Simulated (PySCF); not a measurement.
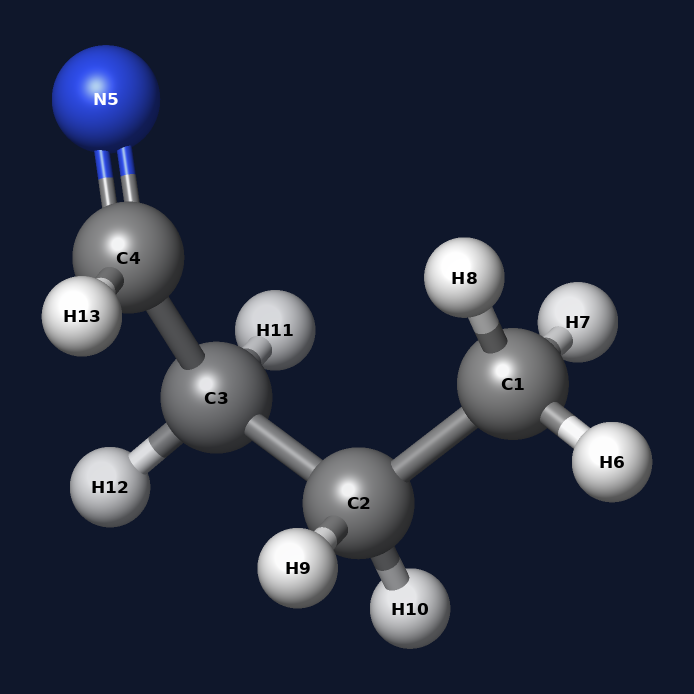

The species is neutral and a spin doublet. The geometry was computed by an optimisation with GFN2-xTB. No frequency run is at hand to confirm it as a minimum. Properties computed with UKS B3LYP, pcH-1 on C H N, non-relativistic (PySCF 2.14.0).

Give the isotropic hyperfine couplings (Fermi-contact term alone) of C1, C2, C3, C4, N5, H6, H7, H8, H9, H10, H11, H12, H13.

```csv
atom,isotope,a_iso (MHz)
C1,13C,0.3
C2,13C,−4.6
C3,13C,98.6
C4,13C,−67.6
N5,14N,21.7
H6,1H,0.1
H7,1H,0.0
H8,1H,0.3
H9,1H,−0.1
H10,1H,8.1
H11,1H,−9.4
H12,1H,−9.3
H13,1H,252.8
```

Timing: the PySCF run behind this (13 atoms in its input) took 50 s (wall time) on one thread of Arm Neoverse N1, with a peak memory of 0.56 GiB. The host was shared, so the time is rough.
